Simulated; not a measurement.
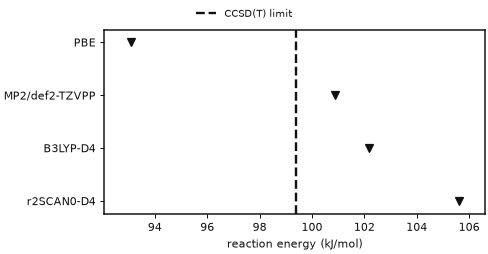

Electronic reaction energy of SnSiH₄ClF ([F][SnH]([SiH3])[Cl]) + SiN₂H₅Cl (N[SiH](N)Cl) → SnNH₃ClF ([NH2][SnH]([F])[Cl]) + Si₂NH₆Cl (N[SiH]([SiH3])Cl) (SMILES in brackets) at several levels (functionals in def2-TZVPP unless a basis is named), isolated molecules at PBE0-D4 triple-zeta geometries, minima by their frequencies, no zero-point or thermal terms. The line is frozen-core CCSD(T) at the basis limit (MP2 extrapolated from triple and quadruple zeta, plus CCSD(T) less MP2 in a smaller set). No dispersion term is added to PBE. The distance of MP2/def2-TZVPP to the limit includes basis error. Core potentials past Kr.

What do zero-point energy and temperature add?

Answer. Zero-point change −2.5 kJ/mol; at 298.15 K and 1 bar the CCSD(T) limit plus thermal terms gives an enthalpy of reaction of 97.3 and a free energy of 96.0 kJ/mol (harmonic PBE0-D4 modes, ideal gas).

Give the values.

Answer.
```tsv
level	kJ/mol	less CCSD(T) limit
PBE	93.1	−6.3
MP2/def2-TZVPP	100.9	1.5
B3LYP-D4	102.2	2.8
r2SCAN0-D4	105.6	6.2
CCSD(T) limit	99.4	0.0
```

Note: outer-core shells are correlated without core-valence functions, which makes the correlated values less sure; spin-orbit coupling is left out, and with Sn it can shift these values.
